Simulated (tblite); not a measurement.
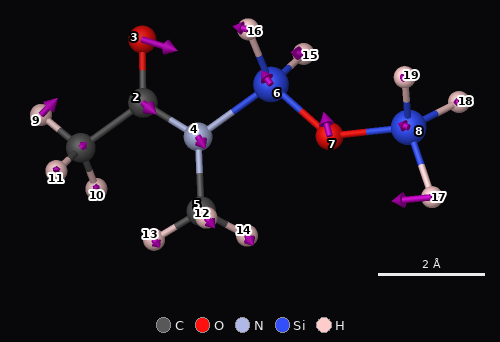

This is a relaxation of C3H11NO2Si2. The starting structure is drawn; purple arrows show the displacements, magnified 2 times. The two geometries are superimposed by the best rigid fit.

A ball-and-stick model, seen from a free direction.

Level of theory: GFN2-xTB geometry optimisation, gas phase in tblite 0.8.0. 

What did the optimiser do to the structure, and how much energy did it gain?

An H atom moves most after the best rigid fit: 0.43 Å. By element the largest moves are H 0.43 Å, O 0.40 Å, C 0.20 Å, Si 0.18 Å, N 0.15 Å. Some distances before and after: O–Si 2.914 → 2.367 Å, C–N 1.384 → 1.330 Å, O–Si 1.659 → 1.616 Å, H–Si 1.495 → 1.452 Å. Among the angles between lasting bonds that change: C–N–Si 116.8° → 104.4°, C–N–Si 116.7° → 128.2°, Si–O–Si 137.2° → 147.5°. The energy falls by 8.64 kcal/mol in 45 geometry steps.

The GFN2-xTB geometry optimisation behind this (19 atoms in its input) took 0.41 s on one thread of Arm Neoverse V1, with a peak memory of 0.18 GiB. The host was shared, so the time is rough.
